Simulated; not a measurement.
# Ga₂S₃ and In₂S₃: how the bands change down the column

Ga₂S₃ and In₂S₃ in single layers of one structure, both calculated with the PBE functional. They differ in one element alone, Ga and In, which stand in one column of the periodic table. Each panel has its zero at its own valence-band top.

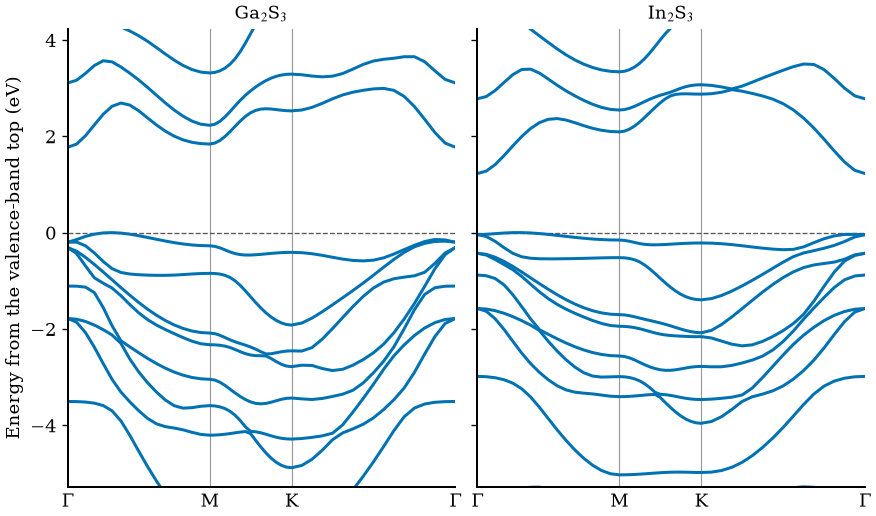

```
compound  a (Å)  gap on the path (eV)      kind                                     valence top  conduction bottom
   Ga₂S₃   3.60                  1.77  indirect  between Γ and M (about 31 % of the way from Γ)                  Γ
   In₂S₃   3.88                  1.23  indirect  between Γ and M (about 31 % of the way from Γ)                  Γ
```

From Ga₂S₃ to In₂S₃ the gap falls, from 1.77 to 1.23 eV. Both gaps are indirect on this path. Spin–orbit coupling is left out, which matters most for the heaviest of them.

Wall times of the underlying runs (SCF, bands and DOS, PBE-D3(BJ), 5 atoms, cutoff 420 eV), on shared hosts:

| formula | k-mesh | hardware | wall time |
| --- | --- | --- | --- |
| Ga2S3 | 18×18×1 | 2 threads of Arm Neoverse V1 | 27 s |
| In2S3 | 12×12×1 | 2 threads of Arm Neoverse V2 | 18 s |
